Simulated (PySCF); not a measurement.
Atomic calculation, with input and output: Cu²⁺

Cu²⁺, configuration 1s2 2s2 2p6 3s2 3p6 3d8 4s1, multiplicity 4. Computed at this level: unrestricted B97-3, dyall-av2z, non-relativistic, point nucleus (PySCF).

**Input file**
```python
from pyscf import gto, scf, dft, mp, cc
import basis_set_exchange as bse
mol = gto.M(atom="Cu 0 0 0", charge=2, spin=3, symmetry="D2h",
            basis=gto.basis.parse(bse.get_basis("dyall-av2z", elements=["Cu"], fmt="nwchem", header=False)))
mf = dft.UKS(mol, xc="HYB_GGA_XC_B97_3")
mf.irrep_nelec = {'Ag': (6, 3), 'B1g': (1, 1), 'B2g': (1, 1), 'B3g': (1, 1), 'B1u': (2, 2), 'B2u': (2, 2), 'B3u': (2, 2)}
mf.kernel()
```

The script is an equivalent of what the driver set up; the driver started from orbitals of its own, so the log can be shorter than this script's would be, and it computed the properties (radii, ⟨L²⟩, response) afterwards. It held the occupations shell by shell, which the script's counts by irreducible representation don't always enforce.

Launched within a batch (the task file carries these settings):
```bash
OMP_NUM_THREADS=1 python <driver script> TASK.json OUT
```

**The program's output (extracts)**
```
damping factor = 0
level_shift factor = 0
DIIS = <class 'pyscf.scf.diis.CDIIS'>
diis_start_cycle = 1
diis_space = 10
diis_damp = 0
SCF conv_tol = 1e-09
SCF conv_tol_grad = None
number electrons alpha = 15  beta = 12
XC functionals = HYB_GGA_XC_B97_3
    T. W. Keal and D. J. Tozer.,  J. Chem. Phys. 123, 121103 (2005)
cycle= 1 E= -1639.01586796895  delta_E= -0.0133  |g|= 0.0502  |ddm|= 0.159
cycle= 2 E= -1639.01577242242  delta_E= 9.55e-05  |g|= 0.0664  |ddm|= 0.055
cycle= 3 E= -1639.0162513615  delta_E= -0.000479  |g|= 0.00337  |ddm|= 0.0128
cycle= 4 E= -1639.01625300417  delta_E= -1.64e-06  |g|= 0.000414  |ddm|= 0.00119
cycle= 5 E= -1639.0162530268  delta_E= -2.26e-08  |g|= 5.37e-05  |ddm|= 0.000394
cycle= 6 E= -1639.01625302729  delta_E= -4.91e-10  |g|= 2.39e-06  |ddm|= 6.59e-05
converged SCF energy = -1639.01625302729  <S^2> = 3.7507547  2S+1 = 4.0003773
```

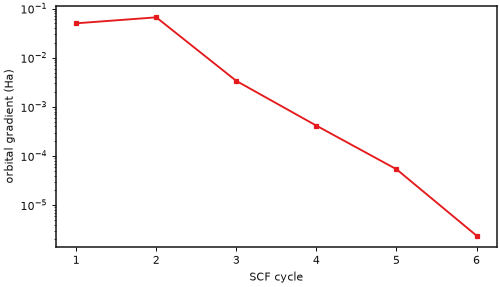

**Figure 1.** Convergence: orbital gradient against the SCF cycle. The residual falls almost steadily, with no more than small rises or pauses. It goes from 0.050 to 2.4×10⁻⁶ in 6 steps.

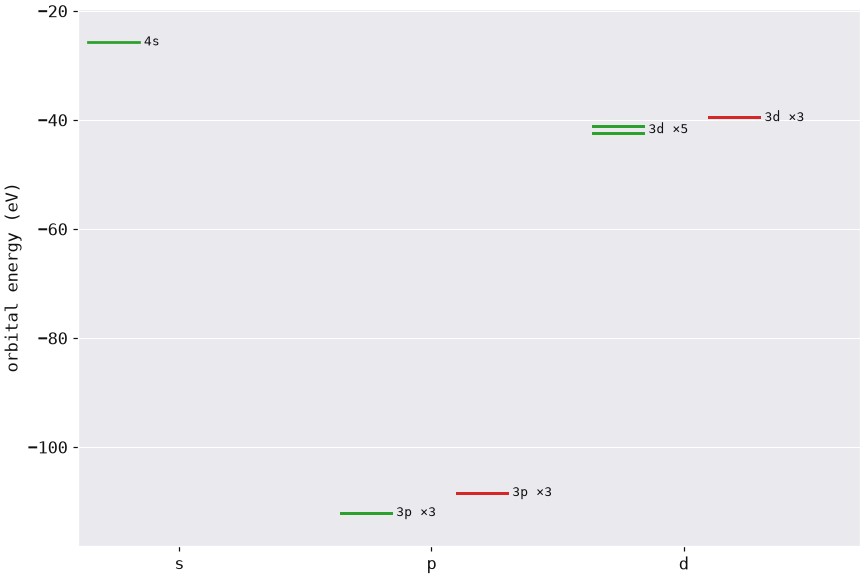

**Figure 2.** Orbital energies of the mean field, from the top down to −112.1 eV, by angular momentum, α spin at the left of each column and β at the right; ×n counts the orbitals under one label. Empty levels that the record names by l alone aren't drawn. The highest filled orbital is 4s α at −25.7 eV, the lowest empty one d β at −31.0 eV.

**Key numbers**

| quantity | value |
| --- | --- |
| outcome | converged |
| total energy | −1639.0163 hartree |
| kinetic energy | 1637.6365 hartree |
| ⟨S²⟩ | 3.751 |
| ⟨L²⟩ | 12.00 |
| SCF iterations | 6 |
| hardware | 1 thread of Arm Neoverse N1, 15 GiB of memory available, shared host |
| wall time | 4.1 s |

**Notes**

This is not the ground configuration of the species.
